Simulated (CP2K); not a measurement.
# SeCl2O (SMILES O=[Se](Cl)Cl): PM6

What is the energy change on altering one bond length of SeCl2O at PM6? 

The calculation is run with CP2K 2026.2.

4 further runs of the same task are left out: 1 that didn't finish, 3 set aside as unsound or not needed.

## Step 1: The structure to begin with

SeCl2O has 4 atoms, charge 0, and is taken as a singlet. SMILES: `O=[Se](Cl)Cl`. The shape comes from GFN2-xTB, which is rough for such elements, and wasn't checked as a minimum.

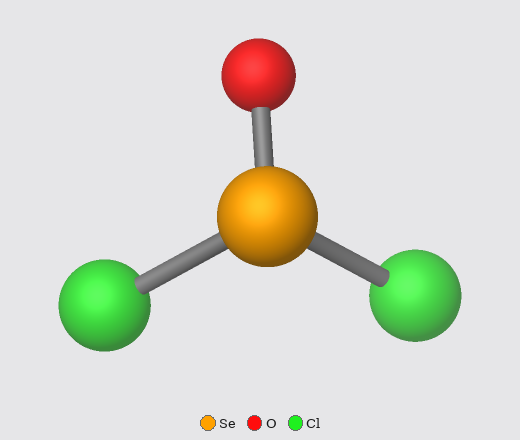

Viewed from a chosen angle; selenium orange, oxygen red, chlorine green.

## Step 2: Energy and gradient at PM6

job.py reads:

```python
import numpy as np
from ase import Atoms
from ase.calculators.cp2k import CP2K

atoms = Atoms(['Se', 'O', 'Cl', 'Cl'],
              positions=[(0.140970, 0.002270, 0.669150),
                         (1.567010, -0.027030, 0.025800),
                         (-0.825430, 1.655300, -0.359070),
                         (-0.882540, -1.630550, -0.335880)])
atoms.set_cell([12.4, 13.3, 11.0])
atoms.center()
inp = """
&FORCE_EVAL
  METHOD QS
  &DFT
    CHARGE 0
    MULTIPLICITY 1
    &QS
      METHOD PM6
      EPS_DEFAULT 1.0E-10
      &SE
        &COULOMB
          CUTOFF [angstrom] 50
          RC_RANGE [angstrom] 0
        &END COULOMB
        &EXCHANGE
          CUTOFF [angstrom] 50
          RC_RANGE [angstrom] 0
        &END EXCHANGE
      &END SE
    &END QS
    &POISSON
      PERIODIC NONE
      POISSON_SOLVER ANALYTIC
    &END POISSON
    &SCF
      SCF_GUESS ATOMIC
      EPS_SCF 1.0E-07
      MAX_SCF 40
      &OT ON
        MINIMIZER DIIS
        PRECONDITIONER FULL_ALL
      &END OT
      &OUTER_SCF
        EPS_SCF 1.0E-07
        MAX_SCF 5
      &END OUTER_SCF
    &END SCF
    &PRINT
      &MOMENTS
        PERIODIC F
        REFERENCE COM
        MAX_MOMENT 1
      &END MOMENTS
      &MO_CUBES
        NLUMO 1
        NHOMO -1
        WRITE_CUBE F
      &END MO_CUBES
      &HIRSHFELD OFF
      &END HIRSHFELD
    &END PRINT
  &END DFT
  &SUBSYS
  &END SUBSYS
&END FORCE_EVAL
"""
calculator = CP2K(command="cp2k.psmp -s", label="gas", inp=inp, basis_set=None, basis_set_file=None, potential_file=None, pseudo_potential=None, xc=None, cutoff=None, max_scf=None, charge=None, uks=False,
            force_eval_method=None, print_level="LOW", poisson_solver=None, stress_tensor=False)
atoms.calc = calculator
e = atoms.get_potential_energy()
f = atoms.get_forces()
print(f"energy = {e:.6f} eV")
print("forces (eV/angstrom):")
for s, v in zip(atoms.get_chemical_symbols(), f):
    print(f"{s:2s} {v[0]:10.5f} {v[1]:10.5f} {v[2]:10.5f}")
```

The run is started by

```console
$ OMP_NUM_THREADS=1 python job.py
```

Standard output:

```text
energy = -941.133319 eV
forces (eV/angstrom):
Se   -0.64756    0.02792    2.40004
O     2.05769   -0.04243   -0.94100
Cl   -0.68267    1.30278   -0.73875
Cl   -0.72746   -1.28827   -0.72029
```

gas.out (excerpt; [...] marks lines left out):

```text
CP2K| version string:                                       CP2K version 2026.2
[...]
 GLOBAL| Method name                                                        CP2K
[...]
 GLOBAL| Run type                                                   ENERGY_FORCE
[...]
 *** WARNING in qs_kind_types.F:2264 :: Information provided in the input ***
 *** file regarding BASIS for KIND <Se> will be ignored!                  ***
 *** WARNING in qs_kind_types.F:2264 :: Information provided in the input ***
 *** file regarding BASIS for KIND <O> will be ignored!                   ***
 *** WARNING in qs_kind_types.F:2264 :: Information provided in the input ***
 *** file regarding BASIS for KIND <Cl> will be ignored!                  ***
[...]
  *** SCF run converged in    40 steps ***
[...]
 SE_DIPOLE| Moment [Debye]          0.87804044      -0.04066545      -3.59149067
 SE_DIPOLE| Derivative [a.u.]       0.00000000       0.00000000       0.00000000
 *** WARNING in qs_scf_post_se.F:140 :: Printing of MO cube files not ***
 *** implemented for Semi-Empirical method.                           ***
 ENERGY| Total FORCE_EVAL ( QS ) energy [hartree]            -34.586014584756356
[...]
```

It took 0.92 s on 1 thread of Arm Neoverse V2, shared host.

## Step 3: The distorted shape at the same level

job.py reads:

```python
import numpy as np
from ase import Atoms
from ase.calculators.cp2k import CP2K

atoms = Atoms(['Se', 'O', 'Cl', 'Cl'],
              positions=[(0.038629, -0.160996, 0.568657),
                         (1.464669, -0.190296, -0.074693),
                         (-0.927771, 1.492034, -0.459563),
                         (-0.882540, -1.630550, -0.335880)])
atoms.set_cell([12.4, 13.1, 11.0])
atoms.center()
cp2k_input = """
&FORCE_EVAL
   METHOD QS
   &DFT
      &QS
         METHOD PM6
         EPS_DEFAULT 1.0E-10
         &SE
            &COULOMB
               CUTOFF [angstrom] 50
               RC_RANGE [angstrom] 0
            &END COULOMB
            &EXCHANGE
               CUTOFF [angstrom] 50
               RC_RANGE [angstrom] 0
            &END EXCHANGE
         &END SE
      &END QS
      # isolated system
      &POISSON
         PERIODIC NONE
         POISSON_SOLVER ANALYTIC
      &END POISSON
      &SCF
         SCF_GUESS ATOMIC
         EPS_SCF 1.0E-07
         MAX_SCF 40
         &OT
            MINIMIZER DIIS
            PRECONDITIONER FULL_ALL
         &END OT
         &OUTER_SCF
            EPS_SCF 1.0E-07
            MAX_SCF 5
         &END OUTER_SCF
      &END SCF
      # extra output
      &PRINT
         &MOMENTS
            PERIODIC F
            REFERENCE COM
            MAX_MOMENT 1
         &END MOMENTS
         &MO_CUBES
            NLUMO 1
            NHOMO -1
            WRITE_CUBE F
         &END MO_CUBES
         &HIRSHFELD OFF
         &END HIRSHFELD
      &END PRINT
   &END DFT
   # structure
   &SUBSYS
   &END SUBSYS
&END FORCE_EVAL
"""
cp2k = CP2K(command="cp2k.psmp -s", label="molecule", inp=cp2k_input, basis_set=None, basis_set_file=None, potential_file=None, pseudo_potential=None, xc=None, cutoff=None, max_scf=None, charge=None, uks=False,
            force_eval_method=None, print_level="LOW", poisson_solver=None, stress_tensor=False)
atoms.calc = cp2k
print("E / eV:", round(atoms.get_potential_energy(), 6))
forces = atoms.get_forces()
print(np.array2string(forces, precision=5, suppress_small=True))
print("largest force / (eV/A): %.4f" % np.linalg.norm(forces, axis=1).max())
```

The run is started by

```console
$ OMP_NUM_THREADS=1 python job.py
```

Standard output:

```text
E / eV: -940.150541
[[ 2.25993  4.55332  5.18321]
 [ 2.45553  0.16625 -0.8653 ]
 [-0.74939  1.48011 -0.76596]
 [-3.96608 -6.19968 -3.55196]]
largest force / (eV/A): 8.1720
```

molecule.out (excerpt; [...] marks lines left out):

```text
CP2K| version string:                                       CP2K version 2026.2
[...]
 GLOBAL| Method name                                                        CP2K
[...]
 GLOBAL| Run type                                                   ENERGY_FORCE
[...]
 *** WARNING in qs_kind_types.F:2264 :: Information provided in the input ***
 *** file regarding BASIS for KIND <Se> will be ignored!                  ***
 *** WARNING in qs_kind_types.F:2264 :: Information provided in the input ***
 *** file regarding BASIS for KIND <O> will be ignored!                   ***
 *** WARNING in qs_kind_types.F:2264 :: Information provided in the input ***
 *** file regarding BASIS for KIND <Cl> will be ignored!                  ***
[...]
  *** SCF run converged in     5 steps ***
[...]
 SE_DIPOLE| Moment [Debye]          1.37820117       0.92121844      -3.41097972
 SE_DIPOLE| Derivative [a.u.]       0.00000000       0.00000000       0.00000000
 *** WARNING in qs_scf_post_se.F:140 :: Printing of MO cube files not ***
 *** implemented for Semi-Empirical method.                           ***
 ENERGY| Total FORCE_EVAL ( QS ) energy [hartree]            -34.549898152814094
[...]
```

It took 0.92 s on 1 thread of Arm Neoverse V2, shared host.

## Step 4: Summary of results

At PM6:

```
                                                           quantity           value
                                          first shape: total energy    -34.58601 Eh
                                         first shape: dipole moment          3.70 D
                                     first shape: heat of formation  -33.7 kcal/mol
                                      distorted shape: total energy    -34.54990 Eh
                                     distorted shape: dipole moment          3.79 D
                                 distorted shape: heat of formation  -11.0 kcal/mol
energy change with the Se1–Cl4 bond shortened from 2.173 to 1.956 Å        0.983 eV
```

In words: With the Se1–Cl4 bond shortened from 2.173 to 1.956 Å the energy rises by 0.98 eV (94.8 kJ/mol). The first shape isn't relaxed at this level, so the change isn't measured from a minimum.
